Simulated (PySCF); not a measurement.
# C4H4F2O2: a tour of settings, part 2 of 2

PySCF 2.14.0. Atoms count from 0. The steps go on from the part before.

## 5. Ultraviolet spectrum: wB97X/6-31G* in chloroform

What the job is given:

```
{"job": {"kind": "uv", "xc": "wB97X", "basis": "6-31G*", "solvent": "chloroform", "nstates": 1, "ntriplets": 2, "tda": false, "scf": {"aux": "def2-universal-jkfit"}}, "charge": 0, "multiplicity": 1}
C     -1.930452    -0.095065     0.173125
C     -0.438199    -0.189678    -0.056322
F     -0.006944    -1.481385     0.119518
F     -0.139617     0.055205    -1.373631
O      0.226428     0.651731     0.752058
C      1.630932     0.664916     0.640501
C      2.353975    -0.073670    -0.148166
O      3.059586    -0.696337    -0.828508
H     -2.252909     0.921514    -0.029728
H     -2.142655    -0.352213     1.206291
H     -2.434742    -0.787315    -0.494688
H      2.075796     1.381612     1.307681
```

Method: TDDFT wB97X/6-31G*, vertical, IEF-PCM chloroform (non-equilibrium linear response), core orbitals frozen in the response.

Standard output:

```text
final grid: 111944 points
cycle   1  E = -504.5409012642  dE =  1.675e+00  |g| = 1.135e+00  |ddm| = 3.500e+00
cycle   2  E = -504.4710662296  dE =  6.984e-02  |g| = 1.374e+00  |ddm| = 1.526e+00
cycle   3  E = -504.7875990676  dE = -3.165e-01  |g| = 1.410e-01  |ddm| = 8.549e-01
cycle   4  E = -504.7908808700  dE = -3.282e-03  |g| = 6.024e-02  |ddm| = 1.198e-01
cycle   5  E = -504.7915778398  dE = -6.970e-04  |g| = 8.372e-03  |ddm| = 4.709e-02
cycle   6  E = -504.7916026914  dE = -2.485e-05  |g| = 3.177e-03  |ddm| = 1.219e-02
cycle   7  E = -504.7916065406  dE = -3.849e-06  |g| = 9.226e-04  |ddm| = 4.229e-03
cycle   8  E = -504.7916071424  dE = -6.018e-07  |g| = 4.392e-04  |ddm| = 2.046e-03
cycle   9  E = -504.7916072101  dE = -6.764e-08  |g| = 1.603e-04  |ddm| = 5.678e-04
cycle  10  E = -504.7916072222  dE = -1.217e-08  |g| = 3.477e-05  |ddm| = 2.870e-04
cycle  11  E = -504.7916072229  dE = -6.361e-10  |g| = 1.287e-05  |ddm| = 7.037e-05
converged SCF energy = -504.7916072229

Static polarisability (au): isotropic 51.831, principal 36.118 48.754 70.621

Singlet excitations
state   eV       nm        f      main configurations
  1   2.8270    438.6   0.00026   H->L 0.99

Triplet excitations (Tamm-Dancoff, eV): 2.4240 5.4197
```

Run time: 17 s. Hardware: 1 thread of Arm Neoverse V1, shared host; peak memory 0.72 GiB.

Key values: HOMO -8.79 eV, LUMO 0.90 eV; lowest singlet 2.83 eV.

## 6. Shielding tensors: BHandHLYP/MINI

Same as in step 5 but for these lines:

```diff
@@ -1,2 +1,2 @@
-{"job": {"kind": "uv", "xc": "wB97X", "basis": "6-31G*", "solvent": "chloroform", "nstates": 1, "ntriplets": 2, "tda": false, "scf": {"aux": "def2-universal-jkfit"}}, "charge": 0, "multiplicity": 1}
+{"job": {"kind": "nmr", "xc": "BHandHLYP", "basis": "MINI", "pop": false, "scf": {"guess": "atom"}}, "charge": 0, "multiplicity": 1}
 C     -1.930452    -0.095065     0.173125
```

Level: GIAO BHandHLYP/MINI NMR shielding, non-relativistic, gas phase.

Standard output:

```text
final grid: 111944 points
cycle   1  E = -500.8145357456  dE =  2.553e+00  |g| = 7.006e-01  |ddm| = 5.194e+00
cycle   2  E = -500.8318667980  dE = -1.733e-02  |g| = 7.488e-01  |ddm| = 1.859e+00
cycle   3  E = -500.9729145108  dE = -1.410e-01  |g| = 1.843e-01  |ddm| = 1.033e+00
cycle   4  E = -500.9835650761  dE = -1.065e-02  |g| = 3.291e-02  |ddm| = 3.005e-01
cycle   5  E = -500.9839641719  dE = -3.991e-04  |g| = 1.198e-02  |ddm| = 7.519e-02
cycle   6  E = -500.9840144761  dE = -5.030e-05  |g| = 1.874e-03  |ddm| = 2.038e-02
cycle   7  E = -500.9840181424  dE = -3.666e-06  |g| = 7.525e-04  |ddm| = 7.486e-03
cycle   8  E = -500.9840184552  dE = -3.128e-07  |g| = 2.508e-04  |ddm| = 2.037e-03
cycle   9  E = -500.9840184817  dE = -2.654e-08  |g| = 4.112e-05  |ddm| = 5.633e-04
cycle  10  E = -500.9840184825  dE = -7.831e-10  |g| = 1.132e-05  |ddm| = 1.014e-04
converged SCF energy = -500.9840184825

GIAO shielding tensors (ppm)
atom      isotropic    diamagn.    paramagn.     s11        s22        s33       span
  0 C      200.765     241.043     -40.279    192.649    192.831    216.814     24.166
  1 C      135.577     236.439    -100.862    121.138    139.558    146.035     24.897
  2 F      388.507     459.437     -70.930    346.211    368.154    451.157    104.946
  3 F      388.456     459.231     -70.775    345.685    368.084    451.600    105.915
  4 O      375.509     373.059       2.450    237.710    329.171    559.646    321.936
  5 C      156.543     244.541     -87.998     89.834    175.875    203.921    114.087
  6 C       60.418     257.326    -196.908     43.013     54.452     83.789     40.775
  7 O     -245.708     384.132    -629.840   -709.794   -278.531    251.200    960.994
  8 H       28.576      25.522       3.054     22.731     26.162     36.834     14.104
  9 H       28.580      25.801       2.778     22.739     26.170     36.830     14.091
 10 H       28.630      26.412       2.218     22.565     26.064     37.260     14.695
 11 H       24.780      26.051      -1.271     19.105     22.823     32.411     13.307
```

Wall time 4.1 s (1 thread of Arm Neoverse V1, shared host).

In short: δ C6 169.7, C1 94.5, C5 73.5, C0 29.3, H11 6.10, H8 2.28 ppm (means over like atoms).

## 7. Comparing the runs: NMR shifts

Shifts (ppm) of some atoms, chosen among heavy atoms and hydrogens apart, means over like atoms, with basis size and wall time:

| run | C6 | C1 | C0 | H11 | H8 | O7 | O4 | functions | time |
| --- | --- | --- | --- | --- | --- | --- | --- | --- | --- |
| PBE/pcseg-1 | 229.7 | 137.7 | 24.7 | 6.39 | 1.87 | 482.9 | 73.7 | 132 | 25 s |
| B97-D/pcSseg-1 | 229.3 | 133.8 | 25.2 | 6.35 | 1.85 | 495.1 | 74.7 | 156 | 72 s |
| BHandHLYP/MINI | 169.7 | 94.5 | 29.3 | 6.10 | 2.28 | 629.3 | 8.1 | 44 | 4.1 s |

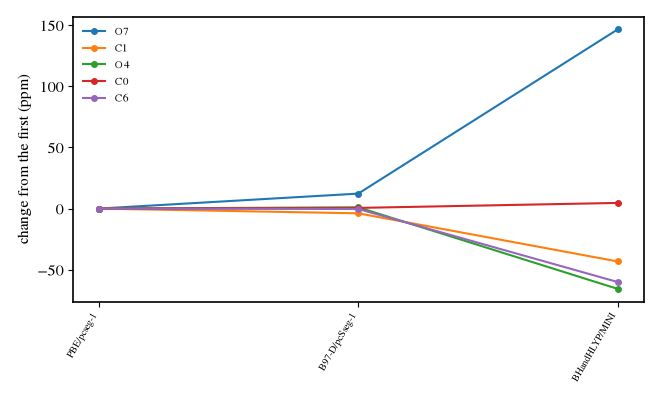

How five of the tabulated atoms move from run to run.

## 8. Side by side: electronic excitations

Excitations and ground-state properties, with basis size and wall time:

| run | lowest singlet (eV) | brightest (eV) | f | gap (eV) | α (Å³) | μ (D) | functions | time |
| --- | --- | --- | --- | --- | --- | --- | --- | --- |
| PBE0/def2-SVPD | 2.79 | 10.06 | 0.228 | 4.92 | 8.32 | 2.64 | 204 | 66 s |
| wB97X/6-31G* in chloroform | 2.83 | 2.83 | 0.000 | 9.69 | 7.68 | 2.76 | 120 | 17 s |

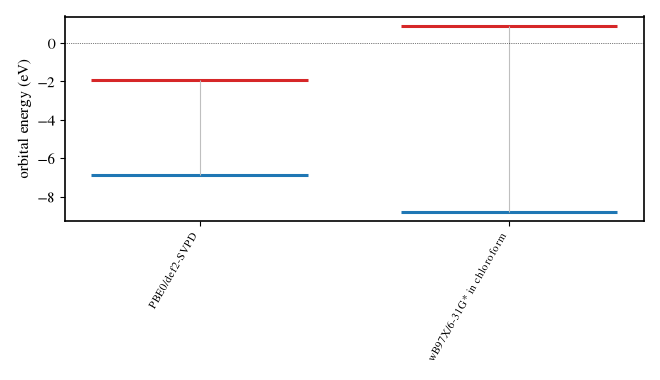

HOMO (blue) and LUMO (red) run by run.

## 9. What came out

The summary covers parts 1 to 2.

```
                                                                  quantity                                            value
                                      13C shifts against TMS (PBE/pcseg-1)                     229.7, 137.7, 76.4, 24.7 ppm
      1H shifts against TMS (PBE/pcseg-1, means over atoms taken as alike)                                   6.39, 1.87 ppm
   19F shifts against CFCl3 (PBE/pcseg-1, means over atoms taken as alike)                                       -101.6 ppm
                                      17O shifts against H2O (PBE/pcseg-1)                                  482.9, 73.7 ppm
potential on the surface of density 0.002 e/bohr³, 1st and 99th percentile                               -0.79 V and 1.46 V
                                           lowest singlet (PBE0/def2-SVPD)                      2.79 eV (445 nm), f = 0.000
                                  brightest single state of those computed                    state 24, 10.06 eV, f = 0.228
                            range of the shift of O7 (minimal bases aside)                               482.9 to 495.1 ppm
                                               range of the lowest singlet                                  2.79 to 2.83 eV
                                             property runs in this session  5, of which 0 failed and 1 gave unsound results
```

Single values in the summary come from the first sound run of each kind (PBE/pcseg-1; PBE0/def2-SVPD), which need not be the best level. At PBE/pcseg-1: The largest span, 629 ppm, is at O7, where the paramagnetic term is -544 ppm. At PBE/pcseg-1, counted by nearest atom on the grid, the HOMO lies on C5 35 %; O7 22 %, the LUMO on C6 44 %; O7 29 %. The lowest singlet, at 2.79 eV, is HOMO→LUMO 0.99 and is dark; of the 25 states computed, the strongest absorption comes from state 24 at 10.06 eV. At PBE0/def2-SVPD, states above −ε(HOMO) (6.85 eV) lie where TDDFT describes them poorly and they hang on the basis; the brightest is among them. Leaving out the minimal-basis runs, which are unusable for shieldings: In ppm, O7 moves most: its shift spreads over 12.2 ppm, from 482.9 (PBE/pcseg-1) to 495.1 (B97-D/pcSseg-1). The lowest singlet runs from 2.79 eV (PBE0/def2-SVPD) to 2.83 eV (wB97X/6-31G* in chloroform), while the orbital gap spans 4.92 to 9.69 eV. The lowest state need not be the same one in every run. The runs solved for a few states only, so the brightest column depends on that window.
